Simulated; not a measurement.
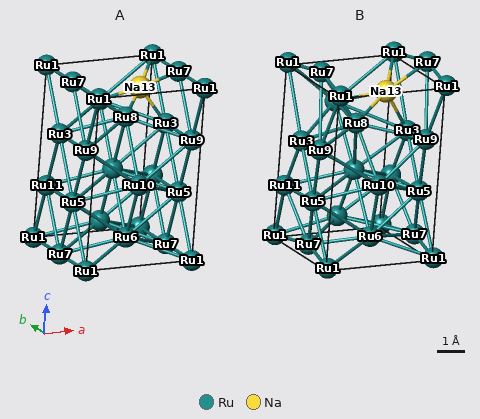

Two geometries of a defect cell of composition NaRu$_{12}$, drawn at one scale. One is the start of a relaxation, the other its converged end. A ball-and-stick model of the cell of the calculation, reduced to other axes, seen slightly off an axis. Lengths and directions refer to the drawn axes.

The calculation used DFT PBE-D3(BJ), scalar-relativistic, plane waves, PAW. (plane-wave cutoff 420 eV; k-point mesh 4 × 3 × 4; occupations gaussian; smearing width 0.15 eV; no spin polarisation; atoms relaxed in a fixed cell; force threshold 0.03 eV/Å; at most 60 steps)

Which one is relaxed?

Structure B is the relaxed one. It is an interstitial Na in hcp Ru. The run was meant to prepare an end point of a later path (interstitial hop) calculation, from a guessed geometry; whether the relaxed structure still is that end point isn't judged here. Over 13 geometry steps the energy falls by 9.322 eV per cell of the calculation. The largest force component goes from 12 to 0.011 eV/Å. A Ru atom moves most: 0.50 Å roughly along [1 0 1]. Largest moves by element: Ru 0.50 Å, Na 0.43 Å. The cell doesn't change. Some distances before and after: Ru–Ru 2.646 → 3.570 Å, Ru–Ru 2.700 → 3.473 Å, Ru–Ru 2.646 → 3.293 Å, Na–Ru 3.518 → 2.970 Å. Among the angles between lasting bonds that change: Ru–Na–Ru 87.6° → 115.8°, Ru–Na–Ru 178.2° → 151.5°, Ru–Na–Ru 175.0° → 154.9°.

Limits of the set-up: the periodic images lie only 4.3 Å apart, so the values are limited by the cell's size.

Cost: the PBE-D3(BJ) relaxation behind this (13 atoms in its input) took 82 s of wall time on 4 threads of Intel Xeon Platinum 8488C (Sapphire Rapids), with a peak memory of 0.98 GiB. Launch command: `dft run input.yaml --threads 4 --pin off --max-ram 10240MiB --backend cpu --events-out ev --progress --plain --runs-dir out`. The host was shared with other jobs. The program was a development build.
